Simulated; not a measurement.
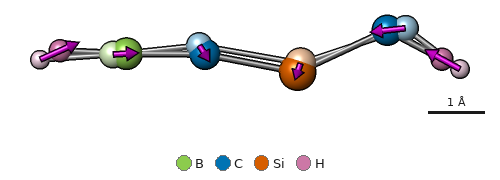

This is a relaxation of C$_{2}$H$_{2}$BSi (charge +1). The starting structure is drawn faded, the final one solid; purple arrows show the displacements, magnified 2 times. The two geometries are superimposed by the best rigid fit.

A ball-and-stick model, seen at a tilt.



Computed with an electronic-structure code, RKS PBE-D4/def2-SVP.

Input file:
```yaml
crystal:
  periodic: [false, false, false]
  atoms:
    - {symbol: B, position_ang: [1.903469, 0.153585, -1.635271]}
    - {symbol: C, position_ang: [0.710884, 0.209036, -0.636335]}
    - {symbol: Si, position_ang: [-0.622068, -0.234754, 0.565569]}
    - {symbol: C, position_ang: [-2.127123, 0.257559, 1.755066]}
    - {symbol: H, position_ang: [2.905441, 0.152216, -2.482186]}
    - {symbol: H, position_ang: [-2.770603, -0.537642, 2.433158]}
basis:
  gaussian: {orbitals: def2-SVP}
total_charge: 1
hamiltonian: {xc: pbe, dispersion: d4}
relax: {f_tol: 0.03, max_steps: 250}
```

Command:
```bash
dft run in.yaml --threads 2 --pin off --events-out ev --progress --plain --max-ram 4352MiB
```

> What happened in the run?

H5 moves most after the best rigid fit: 0.39 Å. By element the largest moves are H 0.39 Å, C 0.33 Å, B 0.24 Å, Si 0.17 Å. Among the contacts that change: Si3–C4 1.981 → 1.770 Å, C2–Si3 1.849 → 1.694 Å, B1–C2 1.557 → 1.409 Å, B1–H5 1.312 → 1.193 Å. Bond angles that change, for instance: C2–Si3–C4 151.5° → 143.9°, B1–C2–Si3 163.9° → 169.5°, Si3–C4–H6 124.7° → 127.0°. The energy falls by 1.442 eV in 7 geometry steps. Largest force component: 2 eV/Å at the start, 0.0022 eV/Å at the end.

Timing: the run behind this (6 atoms in its input) needed 11 s of wall time on 2 threads of Arm Neoverse V1. The host was shared with other jobs. The program was a development build.
